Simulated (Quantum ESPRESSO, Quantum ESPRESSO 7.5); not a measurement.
**1T-NiSe2, 1 layer: vacuum convergence**

Which setting serves for 1T-NiSe2, 1 layer? The runs below step through one kind of setting.

Method: plane-wave DFT, PBE, PseudoDojo norm-conserving pseudopotentials, in Quantum ESPRESSO 7.5.

## 1. The structure

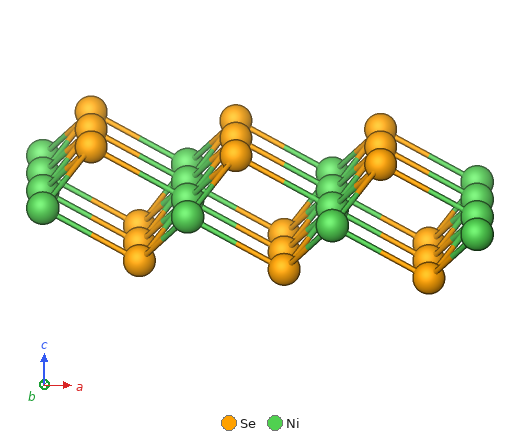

The starting structure, seen nearly edge on (selenium orange, nickel green). 3×3×1 cells are drawn. Some periodic images of atoms are drawn too.

The cell holds 3 atoms: 2 Se and 1 Ni. Its edges and angles: a = 3.550 Å, b = 3.550 Å, c = 26.241 Å, α = 90.0°, β = 90.0°, γ = 120.0°. It derives from NiSe2. Vacuum lies along c.

This run has no spin polarisation, although Ni can carry a moment. A spin-polarised state was not tried and may lie lower.

## 2. Ground state: 24 Å of vacuum

The first run is the reference of the series.

File c0.in:

```
&control
  prefix = 'c0'
  outdir = './out'
  pseudo_dir = './pseudo'
  calculation = 'scf'
  tprnfor = .true.
/
&system
  ibrav = 0
  nat = 3
  ntyp = 2
  ecutwfc = 90
  ecutrho = 360
  occupations = 'smearing'
  smearing = 'fd'
  degauss = 0.004
/
&electrons
  conv_thr = 1e-07
  mixing_beta = 0.4
  electron_maxstep = 120
  mixing_mode = 'local-TF'
/
ATOMIC_SPECIES
  Se  78.9710  Se.dojo-sr-pbe-0.4.1-standard.upf
  Ni  58.6934  Ni.dojo-sr-pbe-0.4.1-standard.upf
CELL_PARAMETERS angstrom
  3.55000000000000 0.00000000000000 0.00000000000000
  -1.77500000000000 3.07439018343476 0.00000000000000
  0.00000000000000 0.00000000000000 26.24148403221318
ATOMIC_POSITIONS crystal
  Se  0.666666666667 0.333333333333 0.457291210561
  Ni  0.000000000000 0.000000000000 0.500000000000
  Se  0.333333333333 0.666666666667 0.542708789439
K_POINTS automatic
  12 12 1 0 0 0
```

On the command line:

```bash
$ OMP_NUM_THREADS=1 mpirun -n 4 pw.x -nk 4 -in c0.in > c0.out
```

The log of the run:

```text
Program PWSCF v.7.5 starts
[citation notice left out]

     Parallel version (MPI & OpenMP), running on       4 processor cores
     Number of MPI processes:                 4
     Threads/MPI process:                     1

     MPI processes distributed on     1 nodes
[...]
Current dimensions of program PWSCF are:
     Max number of different atomic species (ntypx) = 10
     Max number of k-points (npk) =  40000
     Max angular momentum in pseudopotentials (lmaxx) =  4
     Message from routine setup:
     using ibrav=0 with symmetry is DISCOURAGED, use correct ibrav instead

     K-points division:     npool     =       4
     Subspace diagonalization in iterative solution of the eigenvalue problem:
     a serial algorithm will be used

     G-vector sticks info
     --------------------
     sticks:   dense  smooth     PW     G-vecs:    dense   smooth      PW
     Sum        1123    1123    313               222917   222917   33735

     Using Slab Decomposition

     bravais-lattice index     =            0
     lattice parameter (alat)  =       6.7085  a.u.
     unit-cell volume          =    1932.7351 (a.u.)^3
     number of atoms/cell      =            3
     number of atomic types    =            2
     number of electrons       =        50.00
     number of Kohn-Sham states=           30
     kinetic-energy cutoff     =      90.0000  Ry
     charge density cutoff     =     360.0000  Ry
     scf convergence threshold =      1.0E-07
     mixing beta               =       0.4000
     number of iterations used =            8  local-TF  mixing
     Exchange-correlation= PBE
                           (   1   4   3   4   0   0   0)

     celldm(1)=   6.708528  celldm(2)=   0.000000  celldm(3)=   0.000000
     celldm(4)=   0.000000  celldm(5)=   0.000000  celldm(6)=   0.000000

     crystal axes: (cart. coord. in units of alat)
               a(1) = (   1.000000   0.000000   0.000000 )
               a(2) = (  -0.500000   0.866025   0.000000 )
               a(3) = (   0.000000   0.000000   7.391967 )

     reciprocal axes: (cart. coord. in units 2 pi/alat)
               b(1) = (  1.000000  0.577350 -0.000000 )
               b(2) = (  0.000000  1.154701  0.000000 )
               b(3) = (  0.000000 -0.000000  0.135282 )

     PseudoPot. # 1 for Se read from file:
     ./pseudo/Se.dojo-sr-pbe-0.4.1-standard.upf
     Pseudo is Norm-conserving + core correction, Zval = 16.0
     Generated using ONCVPSP code by D. R. Hamann
     Using radial grid of 1214 points,  6 beta functions with:
                l(1) =   0
                l(2) =   0
                l(3) =   1
                l(4) =   1
                l(5) =   2
                l(6) =   2

     PseudoPot. # 2 for Ni read from file:
     ./pseudo/Ni.dojo-sr-pbe-0.4.1-standard.upf
     Pseudo is Norm-conserving + core correction, Zval = 18.0
     Generated using ONCVPSP code by D. R. Hamann
     Using radial grid of 1372 points,  6 beta functions with:
                l(1) =   0
                l(2) =   0
                l(3) =   1
                l(4) =   1
                l(5) =   2
                l(6) =   2

     atomic species   valence    mass     pseudopotential
     Se               16.00    78.97100     Se( 1.00)
     Ni               18.00    58.69340     Ni( 1.00)

     12 Sym. Ops., with inversion, found

   Cartesian axes

     site n.     atom                  positions (alat units)
         1        Se     tau(   1) = (   0.5000000   0.2886751   3.3802817  )
         2        Ni     tau(   2) = (   0.0000000   0.0000000   3.6959837  )
         3        Se     tau(   3) = (  -0.0000000   0.5773503   4.0116856  )

     number of k points=    19  Fermi-Dirac smearing, width (Ry)=  0.0040
                       cart. coord. in units 2pi/alat
        k(    1) = (   0.0000000   0.0000000   0.0000000), wk =   0.0138889
        k(    2) = (   0.0000000   0.0962250   0.0000000), wk =   0.0833333
        k(    3) = (   0.0000000   0.1924501   0.0000000), wk =   0.0833333
        k(    4) = (   0.0000000   0.2886751   0.0000000), wk =   0.0833333
        k(    5) = (   0.0000000   0.3849002   0.0000000), wk =   0.0833333
        k(    6) = (   0.0000000   0.4811252   0.0000000), wk =   0.0833333
        k(    7) = (   0.0000000  -0.5773503   0.0000000), wk =   0.0416667
        k(    8) = (   0.0833333   0.1443376   0.0000000), wk =   0.0833333
        k(    9) = (   0.0833333   0.2405626   0.0000000), wk =   0.1666667
        k(   10) = (   0.0833333   0.3367877   0.0000000), wk =   0.1666667
[...]
k(   19) = (   0.3333333   0.5773503   0.0000000), wk =   0.0277778

     Dense  grid:   222917 G-vectors     FFT dimensions: (  45,  45, 300)

     Estimated max dynamical RAM per process >     340.23 MB

     Estimated total dynamical RAM >       1.17 GB

     Initial potential from superposition of free atoms

     starting charge      49.9996, renormalised to      50.0000

     negative rho (up, down):  3.049E-05 0.000E+00
     Starting wfcs are   28 randomized atomic wfcs +    2 random wfcs

     total cpu time spent up to now is        2.4 secs

     per-process dynamical memory:   197.7 Mb

     Self-consistent Calculation

     iteration #  1     ecut=    90.00 Ry     beta= 0.40
     Davidson diagonalization with overlap
     ethr =  1.00E-02,  avg # of iterations =  5.6

     negative rho (up, down):  7.965E-05 0.000E+00

     total cpu time spent up to now is       10.5 secs

     total energy              =    -820.50053514 Ry
     estimated scf accuracy    <       0.62150373 Ry

     iteration #  2     ecut=    90.00 Ry     beta= 0.40
[...]
negative rho (up, down):  2.349E-05 0.000E+00

[...]
total energy              =    -820.56734936 Ry
     estimated scf accuracy    <       0.06508793 Ry

     iteration #  3     ecut=    90.00 Ry     beta= 0.40
[...]
negative rho (up, down):  9.557E-08 0.000E+00

[...]
total energy              =    -820.56244859 Ry
     estimated scf accuracy    <       0.03282127 Ry

     iteration #  4     ecut=    90.00 Ry     beta= 0.40
[...]
total energy              =    -820.56614501 Ry
     estimated scf accuracy    <       0.00373095 Ry

     iteration #  5     ecut=    90.00 Ry     beta= 0.40
[...]
total energy              =    -820.56546990 Ry
     estimated scf accuracy    <       0.00247481 Ry

     iteration #  6     ecut=    90.00 Ry     beta= 0.40
[...]
total energy              =    -820.56552614 Ry
     estimated scf accuracy    <       0.00087881 Ry

     iteration #  7     ecut=    90.00 Ry     beta= 0.40
[...]
total energy              =    -820.56538279 Ry
     estimated scf accuracy    <       0.00088565 Ry

     iteration #  8     ecut=    90.00 Ry     beta= 0.40
[...]
negative rho (up, down):  3.651E-04 0.000E+00

[...]
total energy              =    -820.56536108 Ry
     estimated scf accuracy    <       0.00049218 Ry

     iteration #  9     ecut=    90.00 Ry     beta= 0.40
[...]
negative rho (up, down):  2.803E-03 0.000E+00

[...]
total energy              =    -820.56540881 Ry
     estimated scf accuracy    <       0.00046852 Ry

     iteration # 10     ecut=    90.00 Ry     beta= 0.40
[...]
negative rho (up, down):  2.978E-03 0.000E+00

[...]
total energy              =    -820.56543665 Ry
     estimated scf accuracy    <       0.00010504 Ry

     iteration # 11     ecut=    90.00 Ry     beta= 0.40
[...]
negative rho (up, down):  2.334E-03 0.000E+00

[...]
total energy              =    -820.56543644 Ry
     estimated scf accuracy    <       0.00003871 Ry

     iteration # 12     ecut=    90.00 Ry     beta= 0.40
[...]
negative rho (up, down):  1.101E-03 0.000E+00

[...]
total energy              =    -820.56543359 Ry
     estimated scf accuracy    <       0.00001930 Ry

     iteration # 13     ecut=    90.00 Ry     beta= 0.40
[...]
negative rho (up, down):  3.806E-04 0.000E+00

[...]
total energy              =    -820.56543330 Ry
     estimated scf accuracy    <       0.00000126 Ry

     iteration # 14     ecut=    90.00 Ry     beta= 0.40
[...]
negative rho (up, down):  1.128E-04 0.000E+00

[...]
total energy              =    -820.56543308 Ry
     estimated scf accuracy    <       0.00000034 Ry

     iteration # 15     ecut=    90.00 Ry     beta= 0.40
[...]
End of self-consistent calculation

          k = 0.0000 0.0000 0.0000 ( 27803 PWs)   bands (ev):

  -105.8215 -66.2634 -66.2634 -66.0699 -49.8746 -49.8746 -49.8746 -49.8746
   -49.8591 -49.8591 -49.8523 -49.8523 -49.8493 -49.8481 -17.1395 -14.4920
    -6.7964  -6.3895  -6.3895  -4.3215  -4.3215  -3.1665  -2.4238  -1.9553
    -1.9553  -0.2027  -0.2027   2.6083   2.7442   3.2113

          k = 0.0000 0.0962 0.0000 ( 27817 PWs)   bands (ev):

  -105.8215 -66.2635 -66.2634 -66.0699 -49.8747 -49.8746 -49.8745 -49.8744
   -49.8591 -49.8590 -49.8525 -49.8523 -49.8492 -49.8480 -17.0579 -14.4729
    -6.7295  -6.4890  -6.3564  -4.4072  -4.3728  -3.2881  -2.3707  -2.2284
    -2.0983  -0.5228  -0.2033   2.7586   2.9079   3.3299

          k = 0.0000 0.1925 0.0000 ( 27843 PWs)   bands (ev):

  -105.8215 -66.2639 -66.2635 -66.0698 -49.8749 -49.8743 -49.8743 -49.8741
   -49.8591 -49.8588 -49.8531 -49.8522 -49.8490 -49.8478 -16.8195 -14.4265
    -6.7419  -6.5490  -6.2602  -4.7830  -4.5043  -3.6575  -2.8301  -2.4774
    -1.9045  -1.2397  -0.1935   3.0994   3.2168   3.6594

          k = 0.0000 0.2887 0.0000 ( 27856 PWs)   bands (ev):

  -105.8215 -66.2645 -66.2637 -66.0698 -49.8751 -49.8741 -49.8740 -49.8738
   -49.8591 -49.8585 -49.8538 -49.8522 -49.8486 -49.8475 -16.4453 -14.3864
    -7.0940  -6.3881  -6.1124  -5.3962  -4.6605  -3.9094  -3.1990  -2.9789
    -2.0665  -1.4044  -0.1696   3.3049   3.6227   3.9444

          k = 0.0000 0.3849 0.0000 ( 27882 PWs)   bands (ev):

  -105.8215 -66.2651 -66.2638 -66.0697 -49.8753 -49.8739 -49.8736 -49.8734
   -49.8592 -49.8584 -49.8544 -49.8522 -49.8482 -49.8473 -15.9777 -14.4054
    -7.5985  -6.5315  -5.9403  -5.4647  -4.7743  -4.0328  -3.6063  -3.4943
    -2.6702  -1.0215  -0.1439   3.0078   4.0424   4.5041

          k = 0.0000 0.4811 0.0000 ( 27870 PWs)   bands (ev):

  -105.8214 -66.2655 -66.2639 -66.0697 -49.8754 -49.8737 -49.8733 -49.8731
   -49.8592 -49.8584 -49.8547 -49.8522 -49.8479 -49.8472 -15.4970 -14.5316
    -8.1157  -6.6414  -5.7977  -5.3008  -4.7870  -4.0990  -3.9316  -3.8192
    -3.1691  -0.7734  -0.1261   2.7758   4.4491   5.0141

[...]
the Fermi energy is    -1.5696 ev

!    total energy              =    -820.56543291 Ry
     estimated scf accuracy    <       0.00000004 Ry
     smearing contrib. (-TS)   =      -0.00019358 Ry
     internal energy E=F+TS    =    -820.56523933 Ry

     The total energy is F=E-TS. E is the sum of the following terms:
     one-electron contribution =   -5471.71372833 Ry
     hartree contribution      =    2727.58989420 Ry
     xc contribution           =    -139.73860609 Ry
     ewald contribution        =    2063.29720089 Ry

     convergence has been achieved in  15 iterations

     Forces acting on atoms (cartesian axes, Ry/au):

     atom    1 type  1   force =     0.00000000   -0.00000000   -0.05011032
     atom    2 type  2   force =     0.00000000    0.00000000    0.00000000
     atom    3 type  1   force =     0.00000000    0.00000000    0.05011032

     Total force =     0.070867     Total SCF correction =     0.000468

[...]
=------------------------------------------------------------------------------=
   JOB DONE.
=------------------------------------------------------------------------------=
```

The job ended after 1.9 min (4 MPI ranks of Arm Neoverse V2, shared host; peak memory 1.2 GiB).

This step gave:

| Item | Value |
| --- | --- |
| free energy | -11164.3615 eV |
| energy at zero smearing | -11164.3602 eV |
| Fermi energy | -1.570 eV |
| valence top, on the run's zero | -1.761 eV |
| conduction bottom, on the run's zero | -1.404 eV |
| gap by band count | 0.3570 eV |

The program's own clock; routines nest. Time by routine:

| routine | wall time (s) | calls |
| --- | --- | --- |
| PWSCF | 116 | 1 |
| electrons | 112.8 | 1 |
| c_bands | 77.27 | 15 |
| cegterg | 72.56 | 75 |
| h_psi | 60.63 | 570 |
| fftw | 58.53 | 13776 |
| vloc_psi | 53.58 | 570 |
| mix_rho | 20.45 | 15 |
| ffts | 12.91 | 1661 |
| sum_band | 12.35 | 15 |
| calbec | 3.69 | 590 |
| add_vuspsi | 3.49 | 570 |
| h_psi:calbec | 3.38 | 570 |
| v_of_rho | 2.43 | 16 |

The run needed 15 iterations to bring the estimated error under 1e-07 Ry; the largest force on any atom, held or free, is 1.29 eV/Å.

## 3. Potential by pp.x

plot_num = 11 writes the bare and Hartree potential. It leaves out exchange and correlation, which fade slowly, so it flattens close to the surface.

File c0.pot.in:

```
&inputpp
  prefix = 'c0'
  outdir = './out'
  filplot = 'c0.pot.dat'
  plot_num = 11
/
```

On the command line:

```bash
$ OMP_NUM_THREADS=1 mpirun -n 4 pp.x -in c0.pot.in > c0.pot.out
```

The log of the run:

```text
[banner, memory and clock lines left out]
Program POST-PROC v.7.5 starts

          URL

     ./out/c0.save/

     IMPORTANT: XC functional enforced from input :
     Exchange-correlation= PBE
                           (   1   4   3   4   0   0   0)
     Any further DFT definition will be discarded
     Please, verify this is what you really want

     Calling punch_plot, plot_num =  11
     Writing data to file  c0.pot.dat
     Message from routine chdens:
     namelist plot not found or invalid, exiting
```

Elapsed: 0.92 s, on 4 MPI ranks; peak memory 0.09 GiB; 3.4 s of CPU time.

This step gave:

| Item | Value |
| --- | --- |
| potential in the middle of the vacuum, over the valence top | 5.057 eV |

Electrostatic potential energy of an electron; zero at the highest filled level of the SCF mesh. The potential energy, planar mean by z:

| z (Å) | potential energy, planar mean (eV) |
| --- | --- |
| 0 | 5.06 |
| 2 | 5.06 |
| 4 | 5.06 |
| 6 | 5.06 |
| 8 | 5.06 |
| 10 | 4.90 |
| 12 | -11.7 |
| 14 | -11.0 |
| 16 | 4.76 |
| 18 | 5.06 |
| 20 | 5.06 |
| 22 | 5.06 |
| 24 | 5.06 |
| 26 | 5.06 |

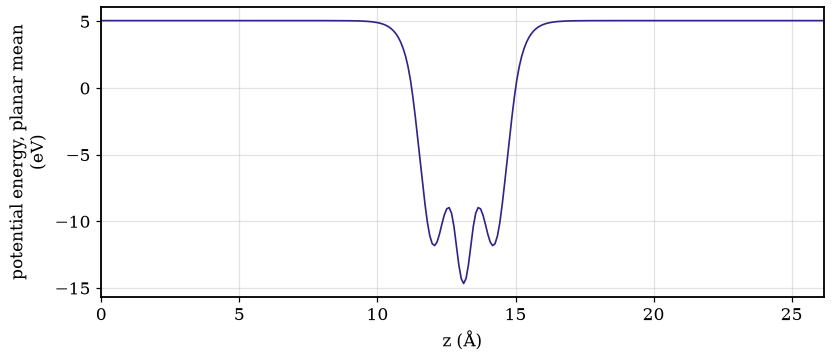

Potential energy, planar mean, plotted against z.

Inside the slab this potential holds the local part of the pseudopotentials, which can be repulsive at the nuclei; only its value in the vacuum has a meaning of its own.

## 4. Self-consistent run: 18 Å of vacuum

c2.in, as its differences from the input of step 2:

```diff
@@ -1,3 +1,3 @@
 &control
-  prefix = 'c0'
+  prefix = 'c2'
   outdir = './out'
@@ -29,7 +29,7 @@
   -1.77500000000000 3.07439018343476 0.00000000000000
-  0.00000000000000 0.00000000000000 26.24148403221318
+  0.00000000000000 0.00000000000000 20.24148403221318
 ATOMIC_POSITIONS crystal
-  Se  0.666666666667 0.333333333333 0.457291210561
+  Se  0.666666666667 0.333333333333 0.444631430466
   Ni  0.000000000000 0.000000000000 0.500000000000
-  Se  0.333333333333 0.666666666667 0.542708789439
+  Se  0.333333333333 0.666666666667 0.555368569534
 K_POINTS automatic
```

On the command line:

```bash
$ OMP_NUM_THREADS=1 mpirun -n 4 pw.x -nk 4 -in c2.in > c2.out
```

The log of the run:

```text
[banner, memory and clock lines left out]
Program PWSCF v.7.5 starts
[...]
Message from routine setup:
[...]
number of electrons       =        50.00
     number of Kohn-Sham states=           30
     kinetic-energy cutoff     =      90.0000  Ry
     charge density cutoff     =     360.0000  Ry
[...]
number of k points=    19  Fermi-Dirac smearing, width (Ry)=  0.0040
[...]
Dense  grid:   171945 G-vectors     FFT dimensions: (  45,  45, 240)
[...]
negative rho (up, down):  2.104E-05 0.000E+00
     Starting wfcs are   28 randomized atomic wfcs +    2 random wfcs
[...]
negative rho (up, down):  9.380E-08 0.000E+00
[...]
estimated scf accuracy    <       0.62139799 Ry
[...]
negative rho (up, down):  1.635E-08 0.000E+00
[...]
estimated scf accuracy    <       0.05448508 Ry
[...]
estimated scf accuracy    <       0.03276361 Ry
[...]
estimated scf accuracy    <       0.00353327 Ry
[...]
estimated scf accuracy    <       0.00217405 Ry
[...]
estimated scf accuracy    <       0.00066819 Ry
[...]
estimated scf accuracy    <       0.00043359 Ry
[...]
negative rho (up, down):  2.931E-04 0.000E+00
[...]
estimated scf accuracy    <       0.00021227 Ry
[...]
negative rho (up, down):  1.390E-03 0.000E+00
[...]
estimated scf accuracy    <       0.00010693 Ry
[...]
negative rho (up, down):  8.902E-04 0.000E+00
[...]
estimated scf accuracy    <       0.00003382 Ry
[...]
negative rho (up, down):  2.923E-04 0.000E+00
[...]
estimated scf accuracy    <       0.00000523 Ry
[...]
negative rho (up, down):  5.523E-05 0.000E+00
[...]
estimated scf accuracy    <       0.00000082 Ry
[...]
the Fermi energy is    -0.5929 ev
!    total energy              =    -820.56543366 Ry
     estimated scf accuracy    <       0.00000010 Ry
     smearing contrib. (-TS)   =      -0.00019352 Ry
     internal energy E=F+TS    =    -820.56524014 Ry
[...]
one-electron contribution =   -3979.74280747 Ry
     hartree contribution      =    1983.39969040 Ry
     xc contribution           =    -139.73920657 Ry
     ewald contribution        =    1315.51708351 Ry
     convergence has been achieved in  13 iterations
[...]
Total force =     0.071775     Total SCF correction =     0.002572
[...]
```

It took 76 s on 4 MPI ranks; peak memory 0.97 GiB; 5.1 min of CPU time.

This step gave:

| Property | Result |
| --- | --- |
| Fermi energy | -0.5929 eV |
| valence top, on the run's zero | -0.7848 eV |
| conduction bottom, on the run's zero | -0.4278 eV |

The program's own clock; routines nest. Time by routine:

| routine | wall time (s) | calls |
| --- | --- | --- |
| PWSCF | 75.82 | 1 |
| electrons | 73.33 | 1 |
| c_bands | 51.15 | 13 |
| cegterg | 47.59 | 65 |
| h_psi | 39.95 | 468 |
| fftw | 38.75 | 11812 |
| vloc_psi | 35.33 | 468 |
| mix_rho | 12.02 | 13 |
| sum_band | 8.26 | 13 |
| ffts | 7.33 | 1345 |
| calbec | 2.45 | 488 |
| add_vuspsi | 2.28 | 468 |
| h_psi:calbec | 2.22 | 468 |
| init_run | 1.88 | 1 |

## 5. Electrostatic potential

File c2.pot.in:

```
&inputpp
  prefix = 'c2'
  outdir = './out'
  filplot = 'c2.pot.dat'
  plot_num = 11
/
```

On the command line:

```bash
$ OMP_NUM_THREADS=1 mpirun -n 4 pp.x -in c2.pot.in > c2.pot.out
```

Wall time 0.86 s (4 MPI ranks); peak memory 0.14 GiB.

Counted from each run's own zero (the valence top), the vacuum level differs from the first run's by +0 meV.

(Part 1 of 2 ends here.)

[Logs are printed without paths, hosts, clocks, repeated set-up lines and the standing remarks that a program may print on its own settings, such as how far it seeks lower states.]

[Hosts, paths, dates, database ids (printed as entryN), source tags and the programs' standing remarks are cut or masked in the printed files.]

[Maps of the electrostatic potential energy from the unnamed code leave out the sawtooth potential of an applied field or a dipole correction, so their vacuum need not be flat; planar profiles and work functions include it.]
